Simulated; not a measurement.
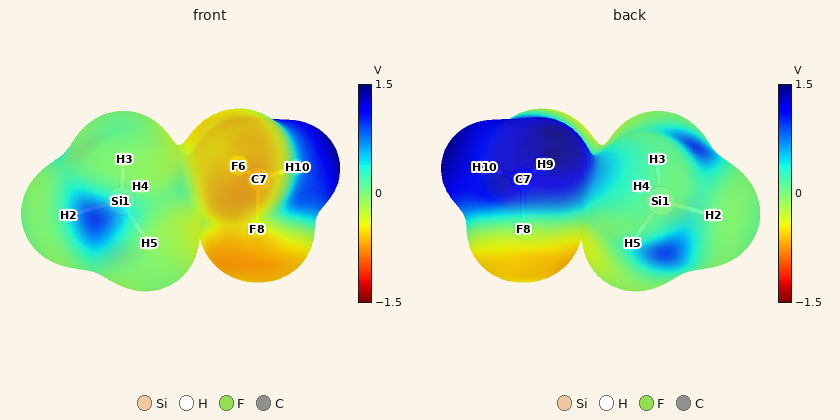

Figure. SiH$_{4}$···CH$_{2}$F$_{2}$ (SMILES [SiH4].FCF). The electrostatic potential painted on the density surface at 0.002 e/bohr³, seen from the front and from behind; the colour scale runs from red (negative) to blue (positive).

Geometry: PBE0-D4/def2-TZVP.

Method: RKS PBE0-D4/def2-TZVPPD.

```yaml
atoms:
  - { symbol: Si, position_ang: [0.1768, 0.1333, -1.9356] }
  - { symbol: H, position_ang: [-0.2146, 0.4611, -3.3313] }
  - { symbol: H, position_ang: [1.0365, -1.0758, -1.9399] }
  - { symbol: H, position_ang: [-1.0538, -0.1353, -1.1472] }
  - { symbol: H, position_ang: [0.9092, 1.2789, -1.3447] }
  - { symbol: F, position_ang: [0.8109, -0.6691, 1.2586] }
  - { symbol: C, position_ang: [-0.2213, -0.1717, 1.9793] }
  - { symbol: F, position_ang: [-0.2084, 1.1746, 1.8732] }
  - { symbol: H, position_ang: [-1.1568, -0.5506, 1.5595] }
  - { symbol: H, position_ang: [-0.0787, -0.4454, 3.0282] }
```

Q: Describe the electrostatic potential map.

A: The most negative region (about −0.7 V) lies over F8, the most positive (about +1.4 V) over H9 and H10.

Cost: the PBE0-D4/def2-TZVPPD run behind this (10 atoms in its input) took 1.8 s on 4 threads of Intel Xeon Platinum 8581C. Launch command: `dft run in.yaml --threads 4 --pin off --events-out ev --progress --plain --max-ram 9574MiB`. The host was shared, and the program was a development build.
